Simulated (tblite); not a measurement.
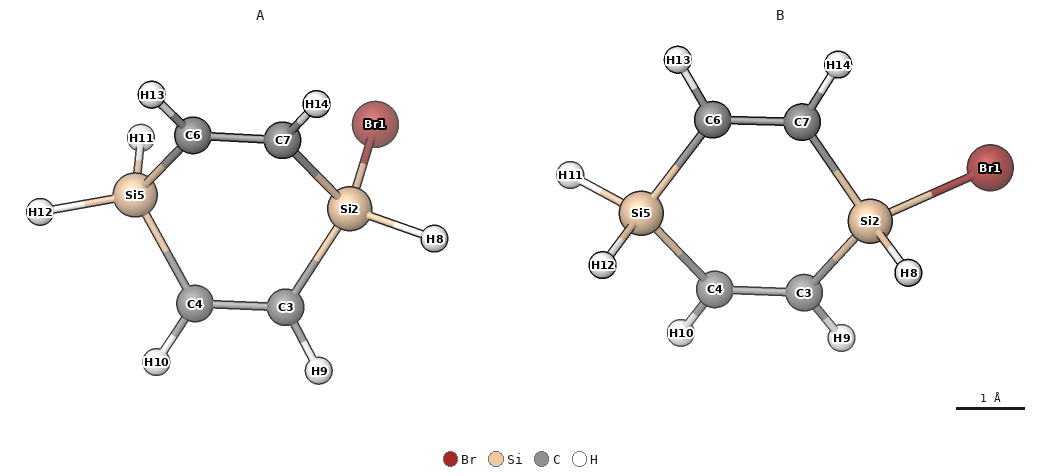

Two geometries of C$_{4}$H$_{7}$BrSi$_{2}$, drawn at one scale. One is the start of a relaxation, the other its converged end. The picture is a ball-and-stick view, seen at a tilt.

Method: GFN2-xTB geometry optimisation, gas phase (tblite). 

> Which one is relaxed?

Structure B is the relaxed one. After 104 geometry steps the energy has fallen by 18.5 kJ/mol. The atom that moves furthest after the best rigid fit is Br1 (1.85 Å). Largest moves by element: Br 1.85 Å, H 1.62 Å, Si 0.50 Å, C 0.45 Å. Among the contacts that change: Si2–Si5 3.214 → 3.413 Å, Si5–C6 1.835 → 1.884 Å, Si2–C3 1.831 → 1.873 Å, Si2–C7 1.840 → 1.873 Å. Bond angles that change, for instance: Br1–Si2–H8 111.5° → 104.4°, C3–C4–Si5 119.1° → 124.7°, C6–Si5–H12 112.8° → 109.1°. Among other motions, torsion angles change about C4–Si5 by about 55°, Si5–C6 by about 55°, Si2–C7 by about 50°.

The GFN2-xTB geometry optimisation behind this (14 atoms in its input) took 0.92 s of wall time on one thread of Arm Neoverse V1, with a peak memory of 0.18 GiB. The host was shared, so the time is rough.
